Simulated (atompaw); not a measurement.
# Pseudopotential generation for Ge

Germanium (Ge, Z = 32), core [Ar] 3d10, reference valence 4s2 4p2, valence charge 4. Computed at this level: PAW (atompaw) potential, PBE, scalar-relativistic, made with atompaw 4.2.0.5.

### Input
```
Ge 32
GGA-PBE scalarrelativistic loggrid 1500 logderivrange -3 5 201
4 4 3 0 0 0
4 1 2
0 0 0
c
c
c
v
c
c
v
c
1
2.55 2.16 2.20 1.60
y
0.7
n
y
2
n
custom polynom gramschmidtortho besselshape
bessel
2.55
2.10
2.55
2.55
```

The lines that ask for output files, and the closing END, are left off the end of the input.

Hardware: 1 CPU thread, shared host.

Command:
```bash
atompaw < Ge.input > Ge.log
```

### Output
```
 Completed calculations for Ge (AE)

 Exchange-correlation type: GGA, Perdew-Burke-Ernzerhof

 Radial integration grid is logarithmic
 r0 =   2.6318935E-04 h =   8.4220592E-03   n =      1500 rmax =   8.0000000E+01

 Scalar relativistic calculation

 AEatom converged in  45 iterations
   nz     =  32.00
   delta  =       7.277161773879E-17

 All Electron Orbital energies:
  n  l      occupancy      energy
  1  0      2.0000000E+00 -8.0563144E+02
  2  0      2.0000000E+00 -1.0082498E+02
  3  0      2.0000000E+00 -1.2383854E+01
  4  0      2.0000000E+00 -8.6224754E-01
  2  1      6.0000000E+00 -8.8103621E+01
  3  1      6.0000000E+00 -8.4979466E+00
  4  1      2.0000000E+00 -2.8630833E-01
  3  2      1.0000000E+01 -2.1543072E+00

 Total energy
   Total                    :    -4197.66637632372294

 ---
 Completed calculations for Ge (SC)

 Exchange-correlation type: GGA, Perdew-Burke-Ernzerhof

 Radial integration grid is logarithmic
 r0 =   2.6318935E-04 h =   8.4220592E-03   n =      1500 rmax =   8.0000000E+01

 Scalar relativistic calculation

 SCatom converged in   1 iterations
   nz     =  32.00
   delta  =       4.478213365680E-17

 Valence Electron Orbital energies:
  n  l      occupancy      energy
   4  0      2.0000000E+00 -8.6224754E-01
   4  1      2.0000000E+00 -2.8630833E-01

 Total energy
   Total                    :    -4197.66637632423135
   Valence                  :     -163.78359029825992

 PAW parameters:
       lmax =            1
         rc =    2.5530906089913028
        irc =         1091
   rc_shape =    2.1755197789593059
    rc_vloc =    2.2124793265498206
    rc_core =    1.6064562000644875
   Vloc: truncated form - Vps(r)=A.sin(qr)/r for r<rc
   Projector type: polynomial pseudization + Gram-Schmidt ortho.
   Bessel compensation charge shape zeroed at   2.1755E+00

 Number of basis functions     4
 No.   n  nodes  l      Energy         Cp coeff         Occ
  1    4    3    0   -0.8622475E+00  0.1000000E+01  0.2000000E+01
  2  999    4    0    0.7000000E+00  0.7545119E-01  0.0000000E+00
  3    4    2    1   -0.2863083E+00  0.1000000E+01  0.2000000E+01
  4  999    3    1    0.2000000E+01  0.9528390E-01  0.0000000E+00

 Eigenvalues of overlap operator (in the basis of projectors):
    1        7.84908797E-02
    2        1.86945183E-01
    3        9.98697817E-01
    4        5.76078615E+00

 Orbital leakage outside PAW augmentation regions
   orb  is_core?  %out_of_sphere
   1 0    T           0.00
   2 0    T           0.00
   3 0    T           0.00
   4 0    F          25.46
   2 1    T           0.00
   3 1    T           0.00
   4 1    F          54.13
   3 2    T           0.22

 Summary of PAW energies
   Total valence energy     :   -163.78359416766216
   Smooth energy            :      5.58249648938638
   One center               :   -169.36609065704855
   Smooth kinetic           :      2.78687641698814
   Vloc energy              :      2.73105701950412
   Smooth exch-corr         :     -6.10552594379545
   One-center xc            :   -152.88819599843268
```

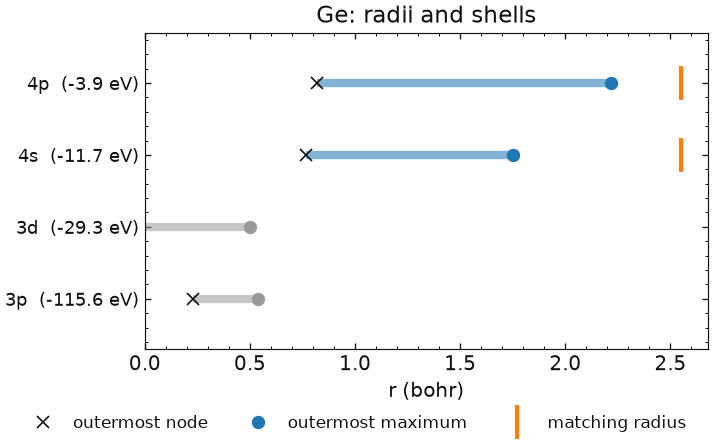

**Figure 1.** Outer shells of the all-electron reference atom: each bar runs from the outermost node (or the nucleus) to the outermost maximum of u(r); the tick is the radius chosen for the pseudo-wave. Shells without a tick have no pseudo-wave of their own. Levels, nodes and maxima are from ld1.x, scalar-relativistic.

- Radii against the shells: 4s: 2.55 bohr, outside the maximum; 4p: 2.55 bohr, outside the maximum.

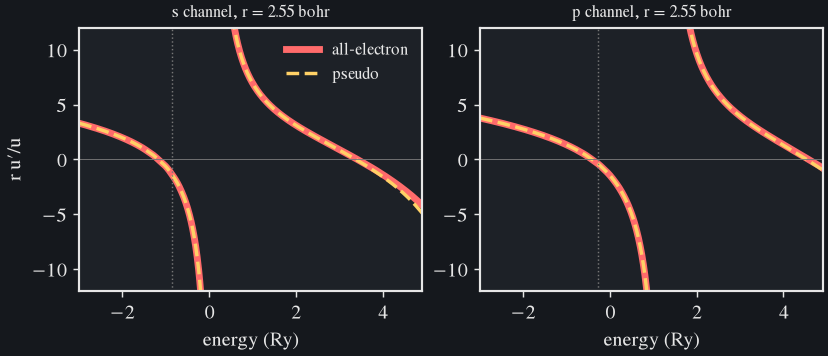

**Figure 2.** Logarithmic derivatives r u′/u at the test radius against energy, all-electron atom (solid) and pseudo-atom (dashed). Here u = r R(r). The dotted line marks the reference energy of the channel.

- Zeros of the logarithmic derivative: s: all-electron -1.2 and 3.4 Ry, pseudo -1.2 and 3.4 Ry; p: all-electron -0.4 and 4.6 Ry, pseudo -0.4 and 4.5 Ry.
- Poles, where the radial function vanishes at the test radius: s: all-electron at 0.1 Ry, pseudo at 0.1 Ry; p: all-electron at 1.3 Ry, pseudo at 1.3 Ry.

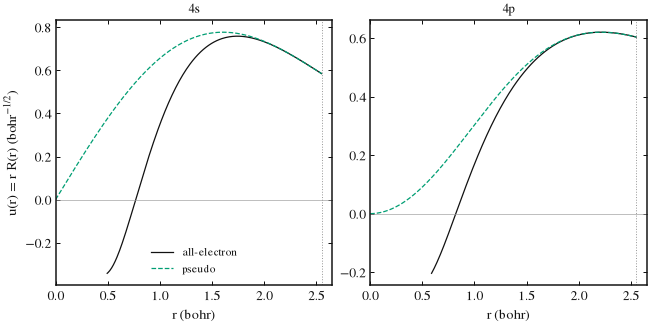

**Figure 3.** Partial waves u(r) = r R(r), all-electron (solid) and pseudo (dashed). Dotted lines mark the matching radii. The innermost oscillations of some all-electron curves aren't drawn. Pseudo-waves: 4s has no node; 4p has no node.

### Results in brief

- outcome: generated
- cutoffs needed: 6 Ry or less and 8 Ry (the cutoffs, on a coarse ladder, from which the occupation-weighted sum of valence levels, in a spherical-Bessel basis at the reference potential, stays within 10 and 1 mRy of its value at 400 Ry); ghost states and empty shells don't enter this sum
- ghost test: no ghost state below the valence levels in the s, p, d, f channels (spherical-Bessel basis up to 400 Ry, 20 bohr box)
- lowest eigenvalue of the overlap operator S in a Bessel basis (separate test): 0.6 (s channel)
- overlap eigenvalues printed by atompaw (projector basis): 0.0785, 0.187, 0.999, 5.76
- share of each valence orbital outside the PAW sphere: 4s 25 %, 4p 54 %
- range over which the phases arctan(r u′/u) at the test radius agree within 0.05 rad (a looser test near the poles than one of phase shifts): s: up to about 3.2 Ry; p: up to about 4.2 Ry
- valence energy, all-electron and PAW: −163.7836 and −163.7836 Ry
- wall time: 5.2 s
